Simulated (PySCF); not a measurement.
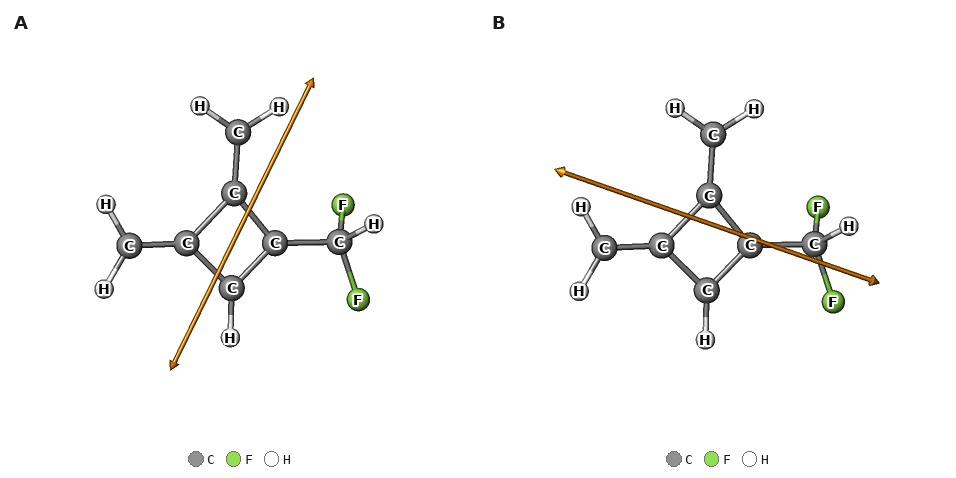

The double arrows show the directions of two transition dipoles from the ground state (lengths mean nothing). Computed geometry: GFN2-xTB optimisation. No frequency run is at hand to confirm it as a minimum. Properties computed with TDDFT PBE0/def2-SVPD, vertical, gas phase, core orbitals frozen in the response (PySCF 2.14.0).

### One belongs to singlet state 3 and one to singlet state 4. Which is which?

A: state 4, 6.41 eV (193 nm), oscillator strength 0.51, mainly HOMO−1 → LUMO+1 (weight 0.79).
B: state 3, 6.19 eV (200 nm), oscillator strength 0.52, mainly HOMO → LUMO+1 (weight 0.57).

Run time: the TDDFT PBE0/def2-SVPD run behind this (15 atoms in its input) took 55 s (wall time) on one thread of Intel Xeon Platinum 8488C, with a peak memory of 0.95 GiB. The host was shared, so the time is rough.
